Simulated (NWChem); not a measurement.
## Run report: SiF4, energy and gradient calculation (part 1 of 2)

System: SiF4.
Method: HF/6-311+G**, RHF (NWChem 7.3.0).

The geometry comes from this level: PBE0-D4/def2-TZVP.

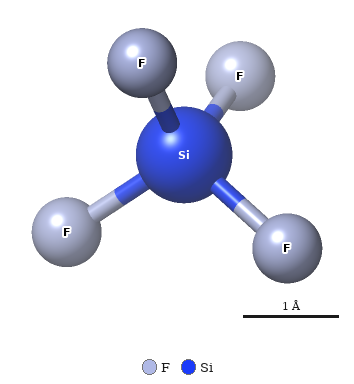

The structure as given in the input (ball-and-stick view, seen at a tilt).

**Summary**

| quantity | value |
| --- | --- |
| outcome | converged |
| total energy | −687.075677 hartree |
| basis functions | 118 |
| largest force | 0.297 eV/Å |
| HOMO | −18.65 eV |
| LUMO | 1.50 eV |
| dipole moment | 0.00 D |
| hardware | 1 thread of AMD EPYC (Zen 3), 24 GiB of memory available, shared host |
| wall time | 23 s |
| peak memory | 0.1 GiB |

**The input**
```
echo
start f4si
memory stack 880 mb heap 220 mb global 1100 mb

geometry noautosym nocenter noautoz
 F     0.143200   -0.791930    1.338460
 Si    0.000000    0.000000    0.000000
 F    -1.047100    1.144420    0.181750
 F    -0.477230   -0.967810   -1.129040
 F     1.381130    0.615320   -0.391170
end

basis "ao basis" spherical bse
 * library 6-311+G**
end

scf
 thresh 1e-08
 maxiter 80
end

task scf gradient
```

Launch command:
```bash
nwchem f4si.nw > f4si.out
```

**What the program printed**
```
============================== echo of input deck ==============================
echo
start f4si
memory stack 880 mb heap 220 mb global 1100 mb

geometry noautosym nocenter noautoz
 F     0.143200   -0.791930    1.338460
 Si    0.000000    0.000000    0.000000
 F    -1.047100    1.144420    0.181750
 F    -0.477230   -0.967810   -1.129040
 F     1.381130    0.615320   -0.391170
end

basis "ao basis" spherical bse
 * library 6-311+G**
end

scf
 thresh 1e-08
 maxiter 80
end

task scf gradient
================================================================================

             Northwest Computational Chemistry Package (NWChem) 7.3.0
             --------------------------------------------------------

           Job information
           ---------------

    nwchem branch   = 7.3.0
    use scalapack   = T
    input           = f4si.nw
    prefix          = f4si.
    data base       = ./f4si.db
    status          = startup
    nproc           =        1

           Memory information
           ------------------

    heap     =     28835838 doubles =      220.0 Mbytes
    stack    =    115343355 doubles =      880.0 Mbytes
    global   =    144179200 doubles =     1100.0 Mbytes (distinct from heap & stack)
    total    =    288358393 doubles =     2200.0 Mbytes
    verify   = yes
    hardfail = no

           Directory information
           ---------------------

  0 permanent = .
  0 scratch   = .

                                NWChem Input Module
                                -------------------

 Scaling coordinates for geometry "geometry" by  1.889725989
 (inverse scale =  0.529177249)

                             Geometry "geometry" -> ""
                             -------------------------

 Output coordinates in angstroms (scale by  1.889725989 to convert to a.u.)

  No.       Tag          Charge          X              Y              Z
 ---- ---------------- ---------- -------------- -------------- --------------
    1 F                    9.0000     0.14320000    -0.79193000     1.33846000
    2 Si                  14.0000     0.00000000     0.00000000     0.00000000
    3 F                    9.0000    -1.04710000     1.14442000     0.18175000
    4 F                    9.0000    -0.47723000    -0.96781000    -1.12904000
    5 F                    9.0000     1.38113000     0.61532000    -0.39117000

      Atomic Mass
      -----------

      F                 18.998400
      Si                27.976930

 Effective nuclear repulsion energy (a.u.)     271.6109591990

            Nuclear Dipole moment (a.u.)
            ----------------------------
        X                 Y               Z
 ---------------- ---------------- ----------------
     0.0000000000    -0.0000000000     0.0000000000

            XYZ format geometry
            -------------------
     5
 geometry
 F                     0.14320000    -0.79193000     1.33846000
 Si                    0.00000000     0.00000000     0.00000000
 F                    -1.04710000     1.14442000     0.18175000
 F                    -0.47723000    -0.96781000    -1.12904000
 F                     1.38113000     0.61532000    -0.39117000

 ==============================================================================
                                internuclear distances
 ------------------------------------------------------------------------------
       center one      |      center two      | atomic units |  angstroms
 ------------------------------------------------------------------------------
    2 Si               |   1 F                |     2.95132  |     1.56177
    3 F                |   2 Si               |     2.95133  |     1.56178
    4 F                |   2 Si               |     2.95132  |     1.56177
    5 F                |   2 Si               |     2.95133  |     1.56178
 ------------------------------------------------------------------------------
                         number of included internuclear distances:          4
 ==============================================================================

 ==============================================================================
                                 internuclear angles
 ------------------------------------------------------------------------------
        center 1       |       center 2       |       center 3       |  degrees
 ------------------------------------------------------------------------------
    1 F                |   2 Si               |   3 F                |   109.47
    1 F                |   2 Si               |   4 F                |   109.47
    1 F                |   2 Si               |   5 F                |   109.47
    3 F                |   2 Si               |   4 F                |   109.47
    3 F                |   2 Si               |   5 F                |   109.47
    4 F                |   2 Si               |   5 F                |   109.47
 ------------------------------------------------------------------------------
                            number of included internuclear angles:          6
 ==============================================================================

 Summary of "ao basis" -> "" (spherical)
 ------------------------------------------------------------------------------
       Tag                 Description            Shells   Functions and Types
 ---------------- ------------------------------  ------  ---------------------
 *                         6-311+G**                  on all atoms

                      Basis "ao basis" -> "ao basis" (spherical)
                      -----
  [basis functions not shown]

 Summary of "ao basis" -> "ao basis" (spherical)
 ------------------------------------------------------------------------------
       Tag                 Description            Shells   Functions and Types
 ---------------- ------------------------------  ------  ---------------------
 F                         6-311+G**                10       22   5s4p1d
 Si                        6-311+G**                14       30   7s6p1d

                                 NWChem SCF Module
                                 -----------------

  ao basis        = "ao basis"
  functions       =   118
  atoms           =     5
  closed shells   =    25
  open shells     =     0
  charge          =   0.00
  wavefunction    = RHF
  input vectors   = atomic
  output vectors  = ./f4si.movecs
  use symmetry    = F
  symmetry adapt  = F

 Summary of "ao basis" -> "ao basis" (spherical)
 ------------------------------------------------------------------------------
       Tag                 Description            Shells   Functions and Types
 ---------------- ------------------------------  ------  ---------------------
 F                         6-311+G**                10       22   5s4p1d
 Si                        6-311+G**                14       30   7s6p1d

 Forming initial guess at       0.0s

      Superposition of Atomic Density Guess
      -------------------------------------

 Sum of atomic energies:        -686.46824748

      Non-variational initial energy
      ------------------------------

 Total energy =    -687.395712
 1-e energy   =   -1497.683239
 2-e energy   =     538.676568
 HOMO         =      -0.664454
 LUMO         =       0.004288

 Starting SCF solution at       0.5s

 ----------------------------------------------
         Quadratically convergent ROHF

 Convergence threshold     :          1.000E-08
 Maximum no. of iterations :           80
 Final Fock-matrix accuracy:          1.000E-10
 ----------------------------------------------

              iter       energy          gnorm     gmax       time
             ----- ------------------- --------- --------- --------
                 1     -686.9873195064  1.44D+00  3.08D-01      1.6
                 2     -687.0706341626  3.01D-01  1.06D-01      3.7
                 3     -687.0754500906  7.35D-02  1.27D-02      4.8
                 4     -687.0756759486  4.80D-03  1.18D-03      7.5
                 5     -687.0756774756  1.36D-05  4.44D-06     12.0
                 6     -687.0756774756  1.88D-09  3.12D-10     18.5

       Final RHF  results
       ------------------

         Total SCF energy =   -687.075677475586
      One-electron energy =  -1498.455419362112
      Two-electron energy =    539.768782687538
 Nuclear repulsion energy =    271.610959198988

        Time for solution =     17.9s

             Final eigenvalues
             -----------------

              1
    1  -68.9645
    2  -26.3495
    3  -26.3495
    4  -26.3495
    5  -26.3495
    6   -6.2988
    7   -4.4087
    8   -4.4087
    9   -4.4087
   10   -1.6864
   11   -1.6484
   12   -1.6484
   13   -1.6484
   14   -0.8701
   15   -0.7922
   16   -0.7922
   17   -0.7922
   18   -0.7389
   19   -0.7389
   20   -0.7199
   21   -0.7199
   22   -0.7199
   23   -0.6853
   24   -0.6853
   25   -0.6853
   26    0.0550
   27    0.0729
   28    0.0729
   29    0.0729
   30    0.2280
   31    0.2280
   32    0.2280
   33    0.2418
   34    0.3091
   35    0.3091

                       ROHF Final Molecular Orbital Analysis
                       -------------------------------------

 Vector   14  Occ=2.000000D+00  E=-8.701285D-01
              MO Center= -6.2D-06, -1.7D-05,  4.0D-06, r^2= 2.8D+00
   Bfn.  Coefficient  Atom+Function         Bfn.  Coefficient  Atom+Function
  ----- ------------  ---------------      ----- ------------  ---------------
    27      0.474308  2 Si s                 28     -0.363195  2 Si s
    26     -0.223007  2 Si s                103     -0.171261  5 F  px
     9     -0.165975  1 F  pz

 Vector   15  Occ=2.000000D+00  E=-7.921660D-01
              MO Center= -1.9D-02, -7.6D-02,  6.0D-03, r^2= 2.8D+00
   Bfn.  Coefficient  Atom+Function         Bfn.  Coefficient  Atom+Function
  ----- ------------  ---------------      ----- ------------  ---------------
     8      0.174271  1 F  py                40      0.170588  2 Si pz
    81     -0.153052  4 F  px

 Vector   16  Occ=2.000000D+00  E=-7.921634D-01
              MO Center= -1.1D-01,  1.1D-01,  1.6D-01, r^2= 2.8D+00
   Bfn.  Coefficient  Atom+Function         Bfn.  Coefficient  Atom+Function
  ----- ------------  ---------------      ----- ------------  ---------------
    60     -0.195130  3 F  py                 9      0.183283  1 F  pz
    82      0.156003  4 F  py                38     -0.155068  2 Si px

 Vector   17  Occ=2.000000D+00  E=-7.921632D-01
              MO Center=  1.3D-01, -3.6D-02, -1.6D-01, r^2= 2.8D+00
   Bfn.  Coefficient  Atom+Function         Bfn.  Coefficient  Atom+Function
  ----- ------------  ---------------      ----- ------------  ---------------
    83      0.226836  4 F  pz               103      0.226921  5 F  px
    59     -0.182885  3 F  px                39     -0.174427  2 Si py
    87      0.171019  4 F  pz                 9     -0.164646  1 F  pz
   107      0.164619  5 F  px

 Vector   18  Occ=2.000000D+00  E=-7.388662D-01
              MO Center= -8.6D-06, -2.0D-05,  6.3D-06, r^2= 2.8D+00
   Bfn.  Coefficient  Atom+Function         Bfn.  Coefficient  Atom+Function
  ----- ------------  ---------------      ----- ------------  ---------------
    61      0.215866  3 F  pz               105     -0.195625  5 F  pz
    65      0.189493  3 F  pz                81      0.190007  4 F  px
   109     -0.171724  5 F  pz                85      0.166793  4 F  px
     7     -0.157723  1 F  px

 Vector   19  Occ=2.000000D+00  E=-7.388630D-01
              MO Center= -9.1D-06, -2.7D-05,  5.0D-06, r^2= 2.8D+00
   Bfn.  Coefficient  Atom+Function         Bfn.  Coefficient  Atom+Function
  ----- ------------  ---------------      ----- ------------  ---------------
   104     -0.174429  5 F  py                82      0.172288  4 F  py
    59     -0.165000  3 F  px                 7      0.159478  1 F  px
   108     -0.153119  5 F  py                86      0.151239  4 F  py

 Vector   20  Occ=2.000000D+00  E=-7.199350D-01
              MO Center= -4.6D-03, -2.5D-02,  3.1D-03, r^2= 2.9D+00
   Bfn.  Coefficient  Atom+Function         Bfn.  Coefficient  Atom+Function
  ----- ------------  ---------------      ----- ------------  ---------------
     9      0.233180  1 F  pz                83      0.231001  4 F  pz
    61      0.220131  3 F  pz               105      0.220823  5 F  pz
    13      0.199220  1 F  pz                65      0.199507  3 F  pz
    87      0.199272  4 F  pz               109      0.199494  5 F  pz
     5      0.153250  1 F  pz                79      0.151853  4 F  pz

 Vector   21  Occ=2.000000D+00  E=-7.199349D-01
              MO Center= -1.7D-02,  8.2D-03,  1.0D-02, r^2= 2.9D+00
   Bfn.  Coefficient  Atom+Function         Bfn.  Coefficient  Atom+Function
  ----- ------------  ---------------      ----- ------------  ---------------
    60      0.227658  3 F  py                 8      0.221743  1 F  py
    82      0.220891  4 F  py               104      0.217232  5 F  py
    12      0.195488  1 F  py                64      0.195370  3 F  py
    86      0.195514  4 F  py               108      0.195604  5 F  py

 Vector   22  Occ=2.000000D+00  E=-7.199348D-01
              MO Center=  2.2D-02,  1.6D-02, -1.3D-02, r^2= 2.9D+00
   Bfn.  Coefficient  Atom+Function         Bfn.  Coefficient  Atom+Function
  ----- ------------  ---------------      ----- ------------  ---------------
   103      0.233880  5 F  px                59      0.223862  3 F  px
    81      0.219747  4 F  px                 7      0.216993  1 F  px
    11      0.197175  1 F  px                63      0.197024  3 F  px
    85      0.197107  4 F  px               107      0.196799  5 F  px
    99      0.153654  5 F  px

 Vector   23  Occ=2.000000D+00  E=-6.853155D-01
              MO Center= -7.0D-02, -2.2D-01,  1.8D-02, r^2= 2.8D+00
   Bfn.  Coefficient  Atom+Function         Bfn.  Coefficient  Atom+Function
  ----- ------------  ---------------      ----- ------------  ---------------
    82     -0.208386  4 F  py                86     -0.200670  4 F  py
     8      0.193900  1 F  py                12      0.186721  1 F  py
```
